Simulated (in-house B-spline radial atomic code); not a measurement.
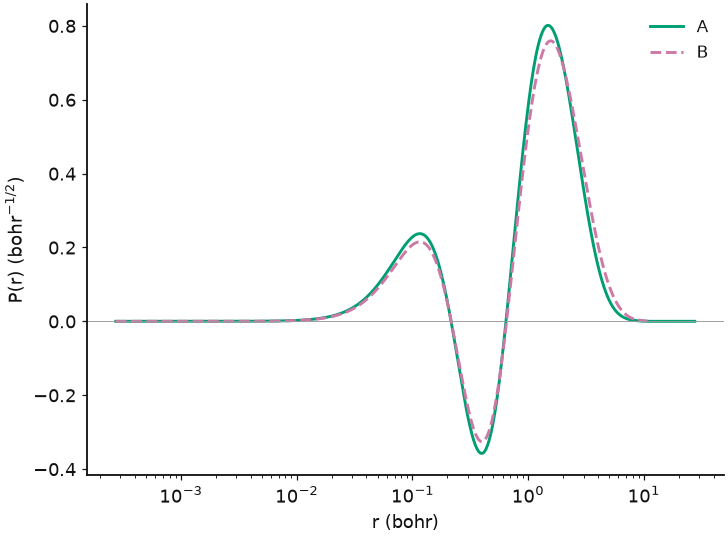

The Ta⁺ ion was computed in two configurations: [Kr] 4d9 4f14 5s2 5p6 5d3 6s1 7p1 (high spin); [Xe] 4f14 5d2 6s2 (high spin). Theory: scalar-relativistic (spin-free one-electron X2C) SCAN, spin-polarised, spherical fractional occupations, Fermi nucleus, basis-set limit (computed with an in-house B-spline radial code). Radial functions and radii carry no picture-change correction.

The plot shows P(r) = r R(r) of the 5d up orbital in both runs.

Question: Assign A and B.

Answer: A is [Kr] 4d9 4f14 5s2 5p6 5d3 6s1 7p1 (high spin) (⟨r⟩ = 1.84 bohr, eigenvalue −19.2 eV); B is [Xe] 4f14 5d2 6s2 (high spin) (⟨r⟩ = 2.01 bohr, eigenvalue −12.8 eV). The orbital is smaller where the other electrons screen the nucleus less.

Of two timed runs behind this, the shorter needed 0.43 s of wall time and the longer 0.51 s, on one thread (processor not recorded).
